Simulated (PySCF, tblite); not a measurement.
**C₅H₈GeOS: geometry, infrared bands and NMR shifts**

Wanted: the infrared bands and NMR shifts of C₅H₈GeOS (`C#CC(=C)SC[O][GeH3]`), by calculation.

The runs use tblite 0.8.0 and PySCF 2.14.0, with density-fitted response routines of our own; the level of theory stands in each step. All values are computed, except where a source is named. Atoms count from 0, in the outputs and in this text.

## Step 1: Starting geometry

16 atoms, charge 0, multiplicity 1; geometry from: force field or distance geometry start.

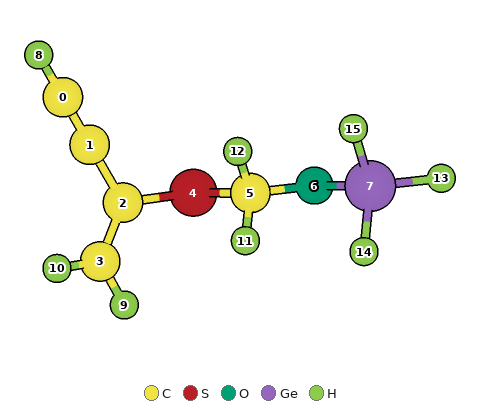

As it starts; carbon yellow, sulfur red, oxygen teal, germanium purple, hydrogen green, atoms numbered.

## Step 2: Relaxing the molecule with GFN2-xTB

What the job is given:

```
{"job": {"kind": "relax", "xc": "GFN2-xTB", "basis": "xTB"}, "charge": 0, "multiplicity": 1}
C     -3.303700     1.300500     0.463400
C     -2.602700     0.436900     0.025500
C     -1.733800    -0.609100    -0.473500
C     -1.949000    -1.868300    -0.147800
S     -0.412200    -0.173100    -1.589700
C      0.795700     0.086800    -0.266500
O      2.025400     0.466900    -0.842900
Ge     3.210900     0.719100     0.502200
H     -3.934400     2.064800     0.842100
H     -1.313300    -2.658600    -0.525000
H     -2.756500    -2.153600     0.529300
H      0.905700    -0.870000     0.301600
H      0.412900     0.893000     0.415000
H      4.577200     1.131600    -0.100700
H      3.375600    -0.593700     1.299800
H      2.694700     1.835600     1.454700
```

On the command line:

```sh
$ OMP_NUM_THREADS=1 python probes_run.py task.json out
```

The driver reads the jobs from task.json and runs them one after another.

Standard output:

```text
step      E/eV     max force
  0    -650.49018    1.673
  1    -650.52858    3.263
  2    -650.60988    1.167
  3    -650.64156    0.781
  4    -650.66163    0.326
  5    -650.67371    0.266
  6    -650.67687    0.235
  7    -650.68378    0.187
  8    -650.68860    0.182
  9    -650.69432    0.178
 10    -650.69878    0.189
 11    -650.70334    0.180
 12    -650.70833    0.226
 13    -650.71497    0.237
 14    -650.72274    0.307
 15    -650.73019    0.291
 16    -650.73530    0.190
 17    -650.73831    0.134
 18    -650.74074    0.163
 19    -650.74322    0.208
 20    -650.74595    0.238
 21    -650.74911    0.246
 22    -650.75273    0.232
 23    -650.75650    0.198
 24    -650.75998    0.161
 25    -650.76270    0.135
 26    -650.76440    0.126
 27    -650.76537    0.108
 28    -650.76602    0.074
 29    -650.76663    0.067
 30    -650.76736    0.073
 31    -650.76828    0.085
 32    -650.76934    0.105
 33    -650.77054    0.116
 34    -650.77199    0.121
 35    -650.77386    0.117
 36    -650.77592    0.133
 37    -650.77766    0.114
 38    -650.77889    0.085
 39    -650.77990    0.090
 40    -650.78116    0.117
 41    -650.78283    0.135
 42    -650.78453    0.115
 43    -650.78578    0.076
 44    -650.78661    0.075
 45    -650.78733    0.065
 46    -650.78809    0.083
 47    -650.78899    0.081
 48    -650.79022    0.087
 49    -650.79160    0.112
 50    -650.79333    0.121
 51    -650.79503    0.117
 52    -650.79629    0.086
 53    -650.79722    0.075
 54    -650.79809    0.089
 55    -650.79933    0.118
 56    -650.80091    0.156
 57    -650.80282    0.119
 58    -650.80455    0.108
 59    -650.80597    0.103
 60    -650.80798    0.151
 61    -650.81079    0.209
 62    -650.81321    0.141
 63    -650.81565    0.119
 64    -650.81679    0.127
 65    -650.81914    0.134
 66    -650.82184    0.171
 67    -650.82432    0.170
 68    -650.82615    0.163
 69    -650.82802    0.117
 70    -650.83079    0.109
 71    -650.83483    0.204
 72    -650.83981    0.234
 73    -650.84588    0.239
 74    -650.85132    0.159
 75    -650.85571    0.170
 76    -650.85913    0.171
 77    -650.86151    0.180
 78    -650.86027    0.366
 79    -650.86834    0.216
 80    -650.87183    0.174
 81    -650.87827    0.150
 82    -650.88222    0.177
 83    -650.88572    0.136
 84    -650.88832    0.147
 85    -650.89036    0.229
 86    -650.89188    0.156
 87    -650.89391    0.136
 88    -650.89737    0.093
 89    -650.89978    0.094
 90    -650.90111    0.100
 91    -650.90207    0.081
 92    -650.90290    0.086
 93    -650.90408    0.101
 94    -650.90506    0.073
 95    -650.90574    0.072
 96    -650.90614    0.049
 97    -650.90647    0.059
 98    -650.90685    0.052
 99    -650.90737    0.061
100    -650.90781    0.055
101    -650.90832    0.057
102    -650.90884    0.047
103    -650.90928    0.052
104    -650.90962    0.049
105    -650.91000    0.044
106    -650.91057    0.075
107    -650.91173    0.113
108    -650.91412    0.205
109    -650.91824    0.221
110    -650.92390    0.326
111    -650.92941    0.141
112    -650.92423    0.504
113    -650.93500    0.181
114    -650.93775    0.114
115    -650.94454    0.332
116    -650.95016    0.202
117    -650.96094    0.185
118    -650.96886    0.360
119    -650.97238    0.385
120    -650.97268    0.769
121    -650.98121    0.359
122    -650.97971    0.291
123    -650.98698    0.154
124    -650.98854    0.253
125    -650.99104    0.123
126    -650.99215    0.255
127    -650.99431    0.238
128    -650.99497    0.128
129    -650.99578    0.069
130    -650.99692    0.078
131    -650.99799    0.083
132    -650.99872    0.078
133    -650.99962    0.099
134    -651.00109    0.107
135    -651.00264    0.130
136    -651.00486    0.182
137    -651.00796    0.320
138    -651.01162    0.186
139    -651.01755    0.292
140    -651.02397    0.200
141    -651.03244    0.367
142    -651.03980    0.294
143    -651.05105    0.373
144    -651.05852    0.252
145    -651.06599    0.313
146    -651.07600    0.168
147    -651.08263    0.127
148    -651.08917    0.241
149    -651.09389    0.207
150    -651.10244    0.218
151    -651.10750    0.183
152    -651.11187    0.199
153    -651.11508    0.210
154    -651.12084    0.149
155    -651.12644    0.150
156    -651.12975    0.259
157    -651.13358    0.282
158    -651.13776    0.245
159    -651.14070    0.358
160    -651.14360    0.203
161    -651.14777    0.160
162    -651.15085    0.153
163    -651.15392    0.149
164    -651.15551    0.154
165    -651.15771    0.087
166    -651.15910    0.077
167    -651.16041    0.095
168    -651.16151    0.087
169    -651.16264    0.090
170    -651.16375    0.087
171    -651.16465    0.062
172    -651.16513    0.043
173    -651.16542    0.067
174    -651.16577    0.052
175    -651.16620    0.063
176    -651.16655    0.046
177    -651.16694    0.052
178    -651.16728    0.055
179    -651.16764    0.060
180    -651.16809    0.060
181    -651.16859    0.056
182    -651.16903    0.044
183    -651.16940    0.040
184    -651.16974    0.051
185    -651.17014    0.068
186    -651.17063    0.069
187    -651.17122    0.060
188    -651.17195    0.096
189    -651.17293    0.132
190    -651.17441    0.151
191    -651.17667    0.141
192    -651.17942    0.122
193    -651.18057    0.187
194    -651.18280    0.137
195    -651.18499    0.098
196    -651.18687    0.100
197    -651.18998    0.148
198    -651.19279    0.106
199    -651.19560    0.110
200    -651.19652    0.074
201    -651.19777    0.062
202    -651.19870    0.092
203    -651.19991    0.085
204    -651.20103    0.086
205    -651.20209    0.100
206    -651.20325    0.097
207    -651.20492    0.126
208    -651.20666    0.128
209    -651.20775    0.058
210    -651.20837    0.038
211    -651.20876    0.036
212    -651.20893    0.068
213    -651.20914    0.041
214    -651.20927    0.021
215    -651.20935    0.017
216    -651.20940    0.019
217    -651.20942    0.016
218    -651.20944    0.012
219    -651.20945    0.008
```

Relaxation path: (not every step is listed)

```csv
step,energy from step 0 (eV),largest force (eV/Å)
0,0.0000,1.6728
1,-0.0384,3.2628
2,-0.1197,1.1674
3,-0.1514,0.7813
4,-0.1714,0.3259
5,-0.1835,0.2658
6,-0.1867,0.2351
7,-0.1936,0.1874
8,-0.1984,0.1821
28,-0.2758,0.0744
48,-0.3000,0.0874
68,-0.3360,0.1626
88,-0.4072,0.0933
108,-0.4239,0.2046
128,-0.5048,0.1281
148,-0.5990,0.2413
168,-0.6713,0.0872
188,-0.6818,0.0963
208,-0.7165,0.1279
214,-0.7191,0.0206
215,-0.7192,0.0174
216,-0.7192,0.0191
217,-0.7192,0.0164
218,-0.7193,0.0123
219,-0.7193,0.0076
```

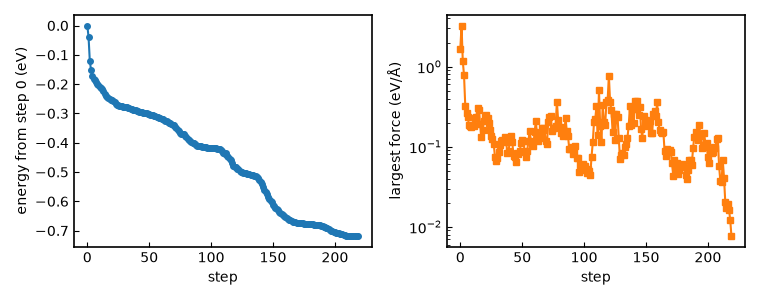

Energy and largest force along the relaxation.

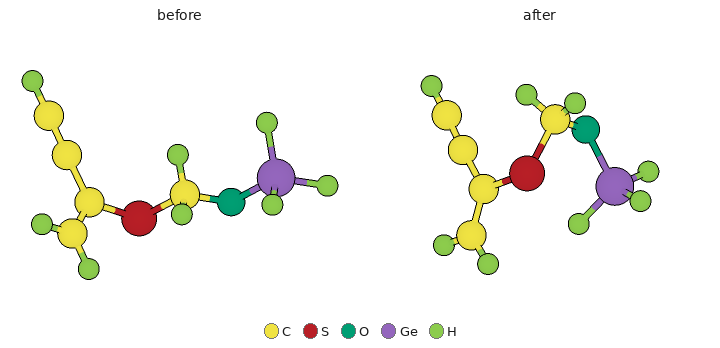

The geometry before (left) and after (right).

Distances of close pairs at the start and the end, largest changes first:

```csv
bond,before (Å),after (Å),change (Å)
Ge7–H13,1.549,1.488,-0.061
Ge7–H15,1.556,1.500,-0.055
Ge7–H14,1.545,1.500,-0.045
C1–C2,1.448,1.408,-0.040
O6–Ge7,1.811,1.772,-0.039
C5–O6,1.410,1.378,-0.033
C5–H12,1.123,1.094,-0.029
C5–H11,1.118,1.096,-0.022
```

The end geometry stands in the next job.

## Step 3: Infrared spectrum with GFN2-xTB

What the job is given:

```
{"job": {"kind": "ir", "xc": "GFN2-xTB", "basis": "xTB"}, "charge": 0, "multiplicity": 1}
C     -2.604519     1.230575    -0.047563
C     -1.934683     0.233334    -0.019377
C     -1.108121    -0.903366     0.066726
C     -1.214093    -1.953161    -0.746164
S      0.092566    -0.914590     1.392862
C      0.502092     0.850007     1.542654
O      1.277968     1.314509     0.503493
Ge     2.335197     0.279758    -0.472034
H     -3.213849     2.082885    -0.104036
H     -0.564194    -2.803778    -0.641061
H     -1.966144    -1.985681    -1.515490
H      1.026950     0.923142     2.501780
H     -0.432165     1.417113     1.585642
H      3.059599     1.358034    -1.197504
H      1.519611    -0.582492    -1.388827
H      3.216186    -0.537345     0.426542
```

Standard output:

```text
mode    cm-1     km/mol
  1      15.2      0.13
  2      58.4      0.61
  3      68.8      6.25
  4     112.6      8.22
  5     143.4      1.29
  6     200.7      1.76
  7     221.2      4.00
  8     246.2      2.36
  9     313.6      1.55
 10     395.7      7.10
 11     448.6      1.16
 12     476.7     76.21
 13     499.6     19.41
 14     573.0     82.71
 15     599.4      4.05
 16     626.5     92.65
 17     631.3     20.35
 18     684.1     22.65
 19     705.7      7.29
 20     711.7     25.84
 21     747.7    246.32
 22     799.7    130.48
 23     821.2    137.65
 24     860.6     26.81
 25     905.3      0.97
 26     919.0      3.77
 27    1072.7    210.19
 28    1138.2     37.50
 29    1197.6      6.87
 30    1264.4     15.11
 31    1376.0      1.73
 32    1440.8      3.69
 33    1632.5     27.28
 34    1952.0     74.86
 35    2014.9    417.35
 36    2107.2    397.00
 37    2243.7      1.21
 38    2914.3     23.76
 39    2940.7     20.17
 40    3109.6      1.31
 41    3145.9     19.34
 42    3393.8      7.52
```

Which atoms move in the most intense modes:

```csv
cm⁻¹,km/mol,atoms
573,82.7,"H15 43 %, H14 39 %"
626,92.7,"H13 30 %, H8 16 %, H14 13 %"
748,246.3,"H13 39 %, H15 32 %, H14 26 %"
800,130.5,"H15 46 %, H13 36 %, H14 16 %"
821,137.7,"H14 56 %, H13 22 %, H15 20 %"
1073,210.2,"C5 50 %, O6 45 %"
2015,417.4,"H14 53 %, H15 45 %"
2107,397.0,H13 92 %
```

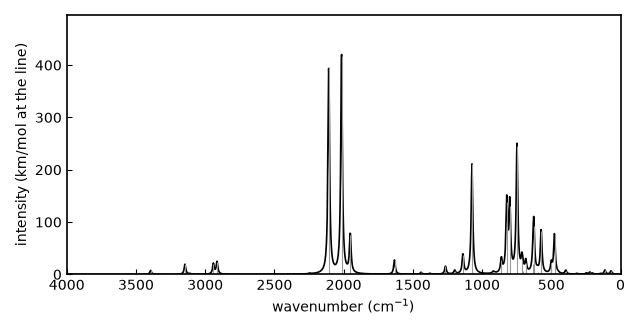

The infrared spectrum from these modes, unscaled. Lines are broadened to a width of 14 cm⁻¹ (Lorentzian).

## Step 4: NMR shieldings: PBE0/pcSseg-1

Settings changed since step 3:

```diff
@@ -1,2 +1,2 @@
-{"job": {"kind": "ir", "xc": "GFN2-xTB", "basis": "xTB"}, "charge": 0, "multiplicity": 1}
+{"job": {"kind": "nmr", "xc": "PBE0", "basis": "pcSseg-1"}, "charge": 0, "multiplicity": 1}
 C     -2.604519     1.230575    -0.047563
```

Level: GIAO PBE0/pcSseg-1 NMR shielding, non-relativistic, gas phase.

Standard output:

```text
coarse grid: 64592 points
cycle   1  E = -2744.5287245919  dE =  4.959e-01  |g| = 1.118e+00  |ddm| = 4.060e+00
cycle   2  E = -2744.3188881490  dE =  2.098e-01  |g| = 1.514e+00  |ddm| = 1.754e+00
cycle   3  E = -2744.6549195983  dE = -3.360e-01  |g| = 2.893e-01  |ddm| = 1.337e+00
cycle   4  E = -2744.6698899869  dE = -1.497e-02  |g| = 7.266e-02  |ddm| = 2.789e-01
cycle   5  E = -2744.6704048668  dE = -5.149e-04  |g| = 3.131e-02  |ddm| = 7.636e-02
cycle   6  E = -2744.6706235415  dE = -2.187e-04  |g| = 1.146e-02  |ddm| = 3.238e-02
cycle   7  E = -2744.6706538341  dE = -3.029e-05  |g| = 2.370e-03  |ddm| = 9.940e-03
cycle   8  E = -2744.6706551162  dE = -1.282e-06  |g| = 9.414e-04  |ddm| = 3.304e-03
final grid: 135008 points
cycle   9  E = -2744.6707076467  dE =  4.375e-07  |g| = 1.656e-03  |ddm| = 3.567e-03
cycle  10  E = -2744.6707059700  dE =  1.677e-06  |g| = 2.996e-03  |ddm| = 4.754e-03
cycle  11  E = -2744.6707083732  dE = -2.403e-06  |g| = 1.554e-04  |ddm| = 3.043e-03
cycle  12  E = -2744.6707083783  dE = -5.008e-09  |g| = 3.335e-05  |ddm| = 1.471e-04
cycle  13  E = -2744.6707083785  dE = -2.569e-10  |g| = 1.051e-05  |ddm| = 3.638e-05
converged SCF energy = -2744.6707083785

GIAO shielding tensors (ppm)
atom      isotropic    diamagn.    paramagn.     s11        s22        s33       span
  0 C       92.345     258.273    -165.928     32.275     48.077    196.683    164.408
  1 C      105.235     252.502    -147.267      5.269     10.736    299.699    294.430
  2 C       49.609     261.427    -211.818    -55.060     65.971    137.916    192.976
  3 C       53.600     249.452    -195.852    -66.254     70.660    156.392    222.646
  4 S      354.952    1057.922    -702.971    191.603    396.193    477.059    285.456
  5 C      110.879     245.552    -134.673     78.278    105.297    149.062     70.784
  6 O      294.747     403.297    -108.550    213.306    263.319    407.615    194.309
  7 Ge    1434.831    2756.417   -1321.586   1302.217   1388.246   1614.030    311.813
  8 H       28.528      33.774      -5.246     24.212     25.009     36.363     12.151
  9 H       25.660      30.398      -4.738     21.297     24.749     30.935      9.637
 10 H       25.424      29.343      -3.919     21.060     24.366     30.845      9.785
 11 H       26.688      29.257      -2.568     20.732     26.232     33.101     12.368
 12 H       25.747      29.822      -4.074     22.103     24.604     30.535      8.433
 13 H       27.401      28.989      -1.587     20.522     22.503     39.179     18.657
 14 H       26.834      29.830      -2.997     19.106     25.000     36.395     17.289
 15 H       26.653      29.040      -2.387     20.064     22.657     37.239     17.175
```

Wall time 66 s (1 thread of Arm Neoverse N1, shared host); peak memory 1 GiB.

Shifts follow as δ = σ(reference) − σ, with reference shieldings (ppm) from runs at the same level and on the same kind of geometry: 1H TMS 31.72, 13C TMS 186.9, 17O H2O 336.1, 33S CS2 504, 73Ge GeMe4 1331. The references are single molecules in the gas phase, so shifts against H2O, NH3, PH3, H3PO4 or CFCl3 are not on the usual liquid scales and can be off by tens of ppm. Atoms listed in one row are averaged.

```csv
atoms,environment,σ (ppm),δ (ppm)
C2,fully substituted alkene carbon,49.6,137.3
C3,terminal =CH2 carbon,53.6,133.3
C0,terminal alkyne carbon,92.3,94.6
C1,alkyne carbon,105.2,81.7
C5,sp3 CH2 bonded to O and S,110.9,76.0
H10,hydrogen on a terminal =CH2 carbon,25.42,6.29
H9,hydrogen on a terminal =CH2 carbon,25.66,6.06
"H11, H12",hydrogen on an sp3 CH2 bonded to O and S,26.22,5.50
"H13, H14, H15",hydrogen on a germanium bonded to O,26.96,4.75
H8,hydrogen on a terminal alkyne carbon,28.53,3.19
S4,sulfide sulfur,355,149
O6,"oxygen bonded to C, Ge",294.7,41.3
Ge7,"germanium bonded to O, 3 H",1435,-104
```

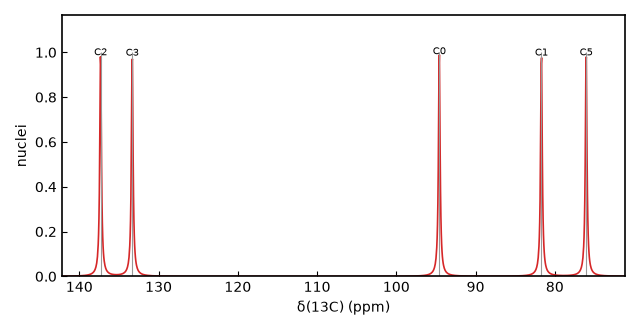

13C lines at the computed shifts, without couplings. Lines are broadened to a width of 0.25 ppm (Lorentzian).

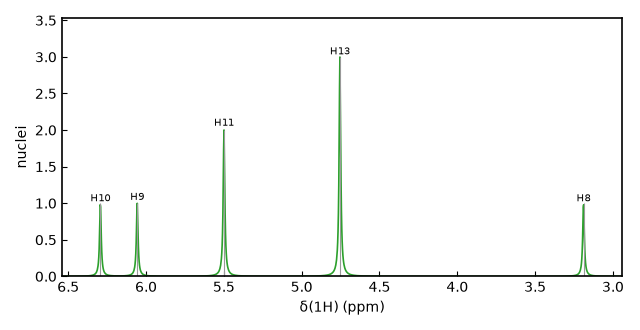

1H lines at the computed shifts, without couplings. Lines are broadened to a width of 0.01 ppm (Lorentzian).

Charges from the same density, by scheme (e):

```csv
atoms,Mulliken,IAO,Hirshfeld,ESP fit
C0,-0.29,-0.22,-0.08,-0.32
C1,0.44,-0.03,-0.04,-0.05
C2,-0.55,-0.11,-0.01,0.17
C3,-0.01,-0.30,-0.09,-0.39
S4,0.02,0.13,0.04,-0.18
C5,0.02,-0.13,-0.01,-0.06
O6,-0.69,-0.61,-0.25,-0.36
Ge7,0.52,0.71,0.36,0.44
```

Mulliken charges:

C0 -0.29; C1 0.44; C2 -0.55; C3 -0.01; S4 0.02; C5 0.02; O6 -0.69; Ge7 0.52; H8 0.05; H9 0.12; H10 0.12; H11 0.14; H12 0.17; H13 -0.02; H14 -0.02; H15 -0.02

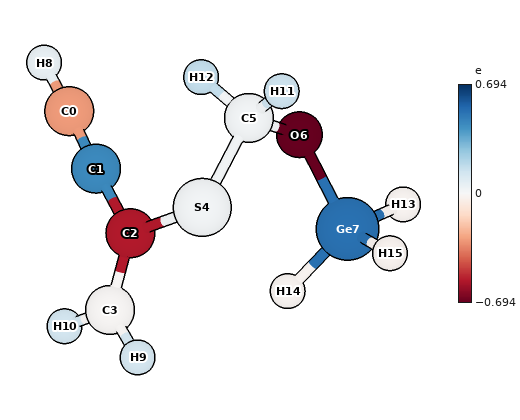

Mulliken charges, as colours on the atoms.

Mayer bond orders: C0–C1 2.38, C1–C2 0.96, C2–C3 1.89, C2–S4 1.04, S4–C5 1.00, C5–O6 0.95, O6–Ge7 0.77.

## Step 5: Results

| quantity | value |
| --- | --- |
| strongest single infrared mode (GFN2-xTB) | 2015 cm⁻¹, 417 km/mol |
| zero-point energy (GFN2-xTB) | 65.4 kcal/mol |
| 13C shifts against TMS (PBE0/pcSseg-1) | 137.3, 133.3, 94.6, 81.7, 76.0 ppm |
| 1H shifts against TMS (PBE0/pcSseg-1, means over atoms taken as alike) | 6.29, 6.06, 5.50, 4.75, 3.19 ppm |
| 33S shifts against CS2 (PBE0/pcSseg-1) | 149 ppm |
| 17O shifts against H2O (PBE0/pcSseg-1) | 41.3 ppm |
| 73Ge shifts against GeMe4 (PBE0/pcSseg-1) | -104 ppm |

**Reading.** The optimisation took 219 steps and gained 0.719 eV; among the close pairs (by a distance rule), Ge7–H13 changed most, from 1.549 to 1.488 Å. All 42 modes are real, so the xTB geometry is a minimum. The strongest single mode, at 2015 cm⁻¹, moves mainly H14 and H15. Unscaled tight-binding wavenumbers are off by several per cent, some by more. Its intensities can rank the bands wrongly. The most deshielded carbon is C2 (fully substituted alkene carbon), at 137.3 ppm: the olefinic region. At PBE0/pcSseg-1: Shielding is most anisotropic at Ge7 (span 312 ppm, paramagnetic term -1322 ppm). Spin-orbit coupling is left out, which matters for shieldings and couplings at and beside the heavy atoms.
